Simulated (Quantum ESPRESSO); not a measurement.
# GaAs, zinc blende or diamond type, strained in the (001) plane: a series in biaxial strain in the plane, part 3 of 6

Aim: how the results for GaAs, zinc blende or diamond type, strained in the (001) plane change with biaxial strain in the plane.

Quantum ESPRESSO 7.5; plane-wave DFT, PBE, GBRV ultrasoft pseudopotentials.

So far. Step 2 (Relaxing cell and ions of the reference):  The last row is no step: it is a fresh SCF in the final cell with a new plane-wave basis, +0 meV from the row before. Step 3 (Variable-cell relaxation, -4 %):  The last row is no step: it is a fresh SCF in the final cell with a new plane-wave basis, -4 meV from the row before.

## Step 5: Complex bands with pwcond.x, -4 %

Level of this step: complex band structure by pwcond; plane-wave DFT, PBE, GBRV ultrasoft pseudopotentials (Quantum ESPRESSO).

pwcond with ikind = 0 solves for the decaying states at each energy.

Input file m0.cbs.in:

```
&inputcond
  outdir = './out'
  prefixl = 'm0.scf'
  band_file = 'm0.cbs'
  ikind = 0
  ewind = 4.0
  epsproj = 1e-05
  nz1 = 7
  energy0 = 3.0
  denergy = -0.1
/
3
  0.00000000 0.00000000 1.00000000
  0.50000000 0.00000000 1.00000000
  0.50000000 0.50000000 1.00000000
41
```

Run with:

```bash
OMP_NUM_THREADS=1 mpirun -n 4 pwcond.x -in m0.cbs.in > m0.cbs.out
```

Log:

```text
[banner, memory and clock lines left out]
Program PWCOND v.7.5 starts

          URL

     ./out/m0.scf.save/

     IMPORTANT: XC functional enforced from input :
     Exchange-correlation= PBE
                           (   1   4   3   4   0   0   0)
     Any further DFT definition will be discarded
     Please, verify this is what you really want

     Reading collected, re-writing distributed wavefunctions

===== INPUT FILE containing the left lead =====

     GEOMETRY:

     lattice parameter (alat)  =       7.3808  a.u.
     the volume                =     609.5388 (a.u.)^3
     the cross section         =      54.4759 (a.u.)^2
     l of the unit cell        =       1.5160 (alat)
     number of atoms/cell      =            4
     number of atomic types    =            2

     crystal axes: (cart. coord. in units of alat)
               a(1) = (  1.0000  0.0000  0.0000 )
               a(2) = (  0.0000  1.0000  0.0000 )
               a(3) = (  0.0000  0.0000  1.5160 )

   Cartesian axes

     site n.     atom                  positions (alat units)
          1        Ga     tau(  1)=(  0.0000  0.0000  1.5160  )
          2        As     tau(  2)=(  0.5000  0.0000  0.3790  )
          3        Ga     tau(  3)=(  0.5000  0.5000  0.7580  )
          4        As     tau(  4)=(  0.0000  0.5000  1.1370  )

     nr1s                      =           30
     nr2s                      =           30
     nr3s                      =           45
     nr1sx                     =           30
     nr2sx                     =           30
     nr3sx                     =           45
     nr1                       =           36
     nr2                       =           36
     nr3                       =           54
     nr1x                      =           36
     nr2x                      =           36
     nr3x                      =           54

 _______________________________
  Radii of nonlocal spheres:

     type       ibeta     ang. mom.          radius (alat units)
       Ga         1         0                    0.2468
       Ga         2         0                    0.2468
       Ga         3         1                    0.2468
       Ga         4         1                    0.2468
       Ga         5         2                    0.2468
       Ga         6         2                    0.2468
       As         1         0                    0.2611
       As         2         0                    0.2611
       As         3         1                    0.2611
       As         4         1                    0.2611
       As         5         2                    0.2611
       As         6         2                    0.2611
----- General information -----

----- Complex band structure calculation -----

     nrx                       =           30
     nry                       =           30
     nz1                       =            7

     energy0               =         3.0E+00
     denergy               =        -1.0E-01
     nenergy               =         41
     ecut2d                =         4.0E+01
     ewind                 =         4.0E+00
     epsproj               =         1.0E-05

     number of k_|| points=    3
                       cryst. coord.
        k(    1) = (   0.0000000   0.0000000), wk =   0.3333333
        k(    2) = (   0.5000000   0.0000000), wk =   0.3333333
        k(    3) = (   0.5000000   0.5000000), wk =   0.3333333
----- Information about left lead -----

     nocros                   =           18
     noins                    =           54
     norb                     =           90
     norbf                    =           90
     nrz                      =           45

      iorb      type   ibeta   ang. mom.   m       position (alat)
        1        1       1        0        1   taunew(   1)=(  0.0000  0.0000  0.0000)
        2        1       2        0        1   taunew(   2)=(  0.0000  0.0000  0.0000)
        3        1       3        1        1   taunew(   3)=(  0.0000  0.0000  0.0000)
        4        1       3        1        2   taunew(   4)=(  0.0000  0.0000  0.0000)
        5        1       3        1        3   taunew(   5)=(  0.0000  0.0000  0.0000)
        6        1       4        1        1   taunew(   6)=(  0.0000  0.0000  0.0000)
        7        1       4        1        2   taunew(   7)=(  0.0000  0.0000  0.0000)
        8        1       4        1        3   taunew(   8)=(  0.0000  0.0000  0.0000)
        9        1       5        2        1   taunew(   9)=(  0.0000  0.0000  0.0000)
       10        1       5        2        2   taunew(  10)=(  0.0000  0.0000  0.0000)
       11        1       5        2        3   taunew(  11)=(  0.0000  0.0000  0.0000)
       12        1       5        2        4   taunew(  12)=(  0.0000  0.0000  0.0000)
       13        1       5        2        5   taunew(  13)=(  0.0000  0.0000  0.0000)
       14        1       6        2        1   taunew(  14)=(  0.0000  0.0000  0.0000)
       15        1       6        2        2   taunew(  15)=(  0.0000  0.0000  0.0000)
       16        1       6        2        3   taunew(  16)=(  0.0000  0.0000  0.0000)
       17        1       6        2        4   taunew(  17)=(  0.0000  0.0000  0.0000)
       18        1       6        2        5   taunew(  18)=(  0.0000  0.0000  0.0000)
       19        2       1        0        1   taunew(  19)=(  0.5000  0.0000  0.3790)
       20        2       2        0        1   taunew(  20)=(  0.5000  0.0000  0.3790)
       21        2       3        1        1   taunew(  21)=(  0.5000  0.0000  0.3790)
       22        2       3        1        2   taunew(  22)=(  0.5000  0.0000  0.3790)
       23        2       3        1        3   taunew(  23)=(  0.5000  0.0000  0.3790)
       24        2       4        1        1   taunew(  24)=(  0.5000  0.0000  0.3790)
       25        2       4        1        2   taunew(  25)=(  0.5000  0.0000  0.3790)
       26        2       4        1        3   taunew(  26)=(  0.5000  0.0000  0.3790)
       27        2       5        2        1   taunew(  27)=(  0.5000  0.0000  0.3790)
       28        2       5        2        2   taunew(  28)=(  0.5000  0.0000  0.3790)
       29        2       5        2        3   taunew(  29)=(  0.5000  0.0000  0.3790)
       30        2       5        2        4   taunew(  30)=(  0.5000  0.0000  0.3790)
       31        2       5        2        5   taunew(  31)=(  0.5000  0.0000  0.3790)
       32        2       6        2        1   taunew(  32)=(  0.5000  0.0000  0.3790)
       33        2       6        2        2   taunew(  33)=(  0.5000  0.0000  0.3790)
       34        2       6        2        3   taunew(  34)=(  0.5000  0.0000  0.3790)
       35        2       6        2        4   taunew(  35)=(  0.5000  0.0000  0.3790)
       36        2       6        2        5   taunew(  36)=(  0.5000  0.0000  0.3790)
       37        1       1        0        1   taunew(  37)=(  0.5000  0.5000  0.7580)
       38        1       2        0        1   taunew(  38)=(  0.5000  0.5000  0.7580)
       39        1       3        1        1   taunew(  39)=(  0.5000  0.5000  0.7580)
       40        1       3        1        2   taunew(  40)=(  0.5000  0.5000  0.7580)
       41        1       3        1        3   taunew(  41)=(  0.5000  0.5000  0.7580)
       42        1       4        1        1   taunew(  42)=(  0.5000  0.5000  0.7580)
       43        1       4        1        2   taunew(  43)=(  0.5000  0.5000  0.7580)
       44        1       4        1        3   taunew(  44)=(  0.5000  0.5000  0.7580)
       45        1       5        2        1   taunew(  45)=(  0.5000  0.5000  0.7580)
       46        1       5        2        2   taunew(  46)=(  0.5000  0.5000  0.7580)
       47        1       5        2        3   taunew(  47)=(  0.5000  0.5000  0.7580)
       48        1       5        2        4   taunew(  48)=(  0.5000  0.5000  0.7580)
       49        1       5        2        5   taunew(  49)=(  0.5000  0.5000  0.7580)
       50        1       6        2        1   taunew(  50)=(  0.5000  0.5000  0.7580)
       51        1       6        2        2   taunew(  51)=(  0.5000  0.5000  0.7580)
       52        1       6        2        3   taunew(  52)=(  0.5000  0.5000  0.7580)
       53        1       6        2        4   taunew(  53)=(  0.5000  0.5000  0.7580)
       54        1       6        2        5   taunew(  54)=(  0.5000  0.5000  0.7580)
       55        2       1        0        1   taunew(  55)=(  0.0000  0.5000  1.1370)
       56        2       2        0        1   taunew(  56)=(  0.0000  0.5000  1.1370)
       57        2       3        1        1   taunew(  57)=(  0.0000  0.5000  1.1370)
       58        2       3        1        2   taunew(  58)=(  0.0000  0.5000  1.1370)
       59        2       3        1        3   taunew(  59)=(  0.0000  0.5000  1.1370)
       60        2       4        1        1   taunew(  60)=(  0.0000  0.5000  1.1370)
       61        2       4        1        2   taunew(  61)=(  0.0000  0.5000  1.1370)
       62        2       4        1        3   taunew(  62)=(  0.0000  0.5000  1.1370)
       63        2       5        2        1   taunew(  63)=(  0.0000  0.5000  1.1370)
       64        2       5        2        2   taunew(  64)=(  0.0000  0.5000  1.1370)
       65        2       5        2        3   taunew(  65)=(  0.0000  0.5000  1.1370)
       66        2       5        2        4   taunew(  66)=(  0.0000  0.5000  1.1370)
       67        2       5        2        5   taunew(  67)=(  0.0000  0.5000  1.1370)
       68        2       6        2        1   taunew(  68)=(  0.0000  0.5000  1.1370)
       69        2       6        2        2   taunew(  69)=(  0.0000  0.5000  1.1370)
       70        2       6        2        3   taunew(  70)=(  0.0000  0.5000  1.1370)
       71        2       6        2        4   taunew(  71)=(  0.0000  0.5000  1.1370)
       72        2       6        2        5   taunew(  72)=(  0.0000  0.5000  1.1370)
       73        1       1        0        1   taunew(  73)=(  0.0000  0.0000  1.5160)
       74        1       2        0        1   taunew(  74)=(  0.0000  0.0000  1.5160)
       75        1       3        1        1   taunew(  75)=(  0.0000  0.0000  1.5160)
       76        1       3        1        2   taunew(  76)=(  0.0000  0.0000  1.5160)
       77        1       3        1        3   taunew(  77)=(  0.0000  0.0000  1.5160)
       78        1       4        1        1   taunew(  78)=(  0.0000  0.0000  1.5160)
       79        1       4        1        2   taunew(  79)=(  0.0000  0.0000  1.5160)
       80        1       4        1        3   taunew(  80)=(  0.0000  0.0000  1.5160)
       81        1       5        2        1   taunew(  81)=(  0.0000  0.0000  1.5160)
       82        1       5        2        2   taunew(  82)=(  0.0000  0.0000  1.5160)
       83        1       5        2        3   taunew(  83)=(  0.0000  0.0000  1.5160)
       84        1       5        2        4   taunew(  84)=(  0.0000  0.0000  1.5160)
       85        1       5        2        5   taunew(  85)=(  0.0000  0.0000  1.5160)
       86        1       6        2        1   taunew(  86)=(  0.0000  0.0000  1.5160)
       87        1       6        2        2   taunew(  87)=(  0.0000  0.0000  1.5160)
       88        1       6        2        3   taunew(  88)=(  0.0000  0.0000  1.5160)
       89        1       6        2        4   taunew(  89)=(  0.0000  0.0000  1.5160)
       90        1       6        2        5   taunew(  90)=(  0.0000  0.0000  1.5160)
 ngper, shell number =          177          27
 ngper, n2d =          177         177
---  E-Ef =    3.0000000  k =    0.0000000   0.0000000
---  ie =          1  ik =          1
 Nchannels of the left tip =            3
 Right moving states:
   k1(2pi/a)   k2(2pi/a)   E-Ef (eV)
  -0.2904507  -0.0000000   3.0000000
   0.3807013   0.0000000   3.0000000
   0.4472684   0.0000000   3.0000000
 Left moving states:
   k1(2pi/a)   k2(2pi/a)   E-Ef (eV)
   0.2904507  -0.0000000   3.0000000
  -0.3807013   0.0000000   3.0000000
  -0.4472684   0.0000000   3.0000000

---  E-Ef =    2.9000000  k =    0.0000000   0.0000000
---  ie =          2  ik =          1
 Nchannels of the left tip =            1
 Right moving states:
   k1(2pi/a)   k2(2pi/a)   E-Ef (eV)
   0.4111426   0.0000000   2.9000000
 Left moving states:
   k1(2pi/a)   k2(2pi/a)   E-Ef (eV)
  -0.4111426   0.0000000   2.9000000
[... further energies and points left out ...]
---  E-Ef =   -0.9000000  k =    0.5000000   0.5000000
---  ie =         40  ik =          3
 Nchannels of the left tip =            0
 Right moving states:
   k1(2pi/a)   k2(2pi/a)   E-Ef (eV)
 Left moving states:
   k1(2pi/a)   k2(2pi/a)   E-Ef (eV)

---  E-Ef =   -1.0000000  k =    0.5000000   0.5000000
---  ie =         41  ik =          3
 Nchannels of the left tip =            0
 Right moving states:
   k1(2pi/a)   k2(2pi/a)   E-Ef (eV)
 Left moving states:
   k1(2pi/a)   k2(2pi/a)   E-Ef (eV)

Note: The following floating-point exceptions are signalling: IEEE_UNDERFLOW_FLAG
Note: The following floating-point exceptions are signalling: IEEE_UNDERFLOW_FLAG
Note: The following floating-point exceptions are signalling: IEEE_UNDERFLOW_FLAG
Note: The following floating-point exceptions are signalling: IEEE_UNDERFLOW_FLAG
```

It took 2.4 min on 4 MPI ranks of Arm Neoverse V2, shared host; peak memory 0.32 GiB; 9.6 min of CPU time.

K across = (0, 0) in the cell's reciprocal vectors; values within 0.0025 1/Å of each other count once, columns are sorted by size at each energy, a dash where no further value was kept. The Im kz of the slowest decaying states by energy, zero at the highest filled level of the SCF mesh:

| energy (eV) | decay 1 (Å⁻¹) | decay 2 (Å⁻¹) | decay 3 (Å⁻¹) |
| --- | --- | --- | --- |
| -1.00 | 0.816 | 1.58 | 1.94 |
| -0.70 | 0.77 | 1.56 | 1.91 |
| -0.40 | 0.022 | 0.72 | 1.54 |
| -0.10 | 0.045 | 0.667 | 1.52 |
| 0.00 | 0.012 | 0.045 | 0.648 |
| 0.20 | 0.034 | 0.127 | 0.609 |
| 0.50 | 0.187 | 0.545 | 1.48 |
| 0.80 | 0.22 | 0.473 | 1.46 |
| 1.20 | 0.244 | 0.351 | 1.43 |
| 1.50 | 0.21 | 0.251 | 1.41 |
| 1.80 | 0.124 | 0.25 | 1.39 |
| 2.10 | 0.242 | 1.37 | 1.64 |
| 2.40 | 0.228 | 1.34 | 1.60 |
| 2.70 | 0.027 | 0.206 | 1.32 |
| 3.00 | 0.173 | 1.30 | 1.54 |

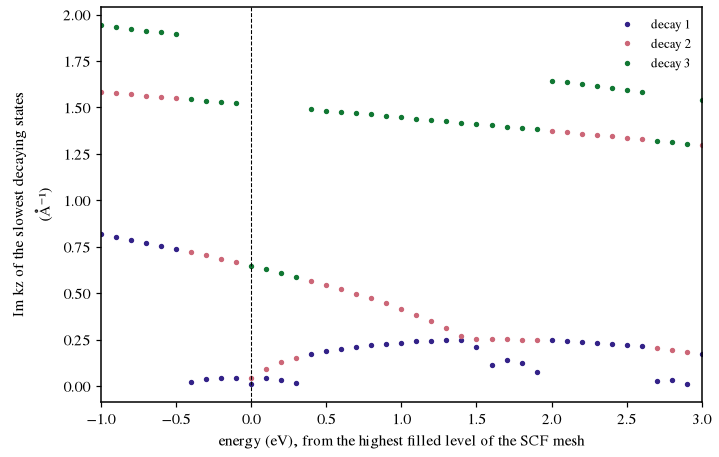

Im kz of the slowest decaying states against energy.

K across = (1/2, 0) in the cell's reciprocal vectors; values within 0.0025 1/Å of each other count once, columns are sorted by size at each energy, a dash where no further value was kept. The Im kz of the slowest decaying states by energy, zero at the highest filled level of the SCF mesh:

| energy (eV) | decay 1 (Å⁻¹) | decay 2 (Å⁻¹) | decay 3 (Å⁻¹) |
| --- | --- | --- | --- |
| -1.00 | 0.124 | 1.10 | 1.94 |
| -0.70 | 0.138 | 0.497 | 1.06 |
| -0.40 | 0.142 | 0.583 | 1.03 |
| -0.10 | 0.136 | 0.622 | 0.992 |
| 0.00 | 0.132 | 0.63 | 0.98 |
| 0.20 | 0.121 | 0.641 | 0.954 |
| 0.50 | 0.09 | 0.649 | 0.915 |
| 0.80 | 0.648 | 0.874 | 1.80 |
| 1.20 | 0.639 | 0.817 | 1.77 |
| 1.50 | 0.626 | 0.771 | 1.74 |
| 1.80 | 0.61 | 0.722 | 1.72 |
| 2.10 | 0.589 | 0.67 | 1.69 |
| 2.40 | 0.565 | 0.612 | 1.67 |
| 2.70 | 0.537 | 0.545 | 1.64 |
| 3.00 | 0.087 | 0.463 | 0.505 |

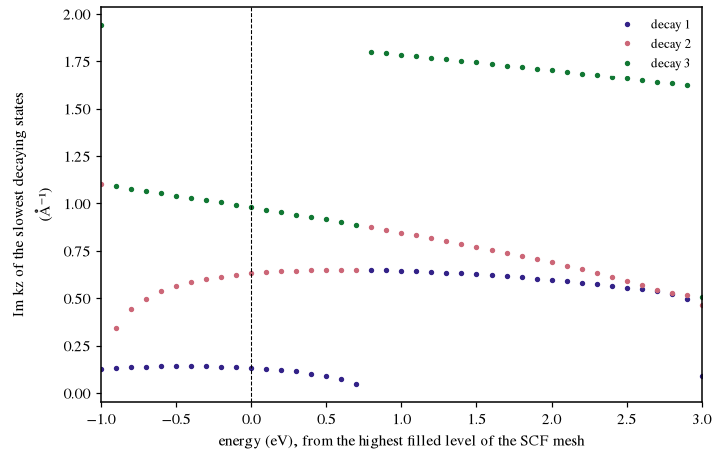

Im kz of the slowest decaying states, plotted against energy.

K across = (1/2, 1/2) in the cell's reciprocal vectors; values within 0.0025 1/Å of each other count once, columns are sorted by size at each energy, a dash where no further value was kept. Im kz of the slowest decaying states against energy, zero at the highest filled level of the SCF mesh:

| energy (eV) | decay 1 (Å⁻¹) | decay 2 (Å⁻¹) | decay 3 (Å⁻¹) |
| --- | --- | --- | --- |
| -1.00 | 0.296 | 0.303 | 1.87 |
| -0.80 | 0.292 | 0.298 | 1.86 |
| -0.50 | 0.283 | 1.85 | 2.00 |
| -0.30 | 0.273 | 1.84 | 1.98 |
| -0.10 | 0.26 | 1.83 | 1.96 |
| 0.00 | 0.252 | 0.255 | 1.82 |
| 0.20 | 0.234 | 0.239 | 1.81 |
| 0.40 | 0.212 | 0.221 | 1.80 |
| 0.60 | 0.186 | 0.198 | 1.79 |
| 0.90 | 0.132 | 0.153 | 1.77 |
| 1.10 | 0.071 | 0.11 | 1.76 |
| 1.40 | 1.75 | 1.84 | 1.95 |
| 1.60 | 1.73 | 1.83 | 1.93 |
| 1.80 | 1.72 | 1.81 | 1.92 |
| 2.10 | 1.71 | 1.79 | 1.90 |
| 2.30 | 1.69 | 1.77 | 1.88 |
| 2.50 | 1.68 | 1.75 | 1.87 |
| 2.80 | 1.66 | 1.73 | 1.84 |
| 3.00 | 1.65 | 1.71 | 1.83 |

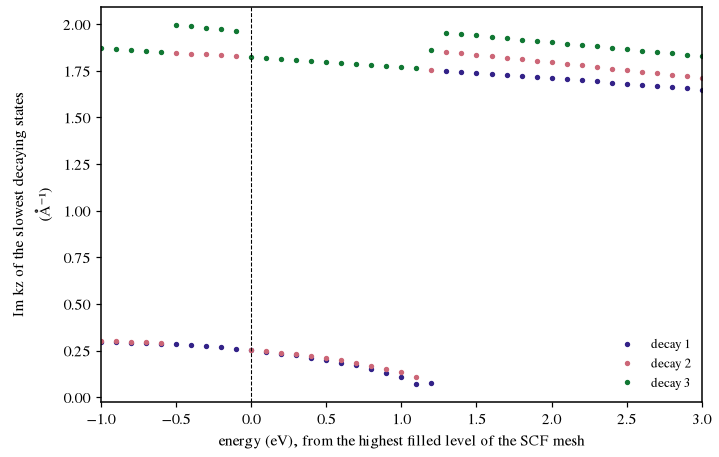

Im kz of the slowest decaying states against energy.

[end of part 3 of 6]

[Logs are printed without paths, hosts, clocks, repeated set-up lines and the standing remarks that a program may print on its own settings, such as how far it seeks lower states.]

[Hosts, paths, dates, database ids (printed as entryN), source tags and the programs' standing remarks are cut or masked in the printed files.]

[Maps of the electrostatic potential energy from the unnamed code leave out the sawtooth potential of an applied field or a dipole correction, so their vacuum need not be flat; planar profiles and work functions include it.]
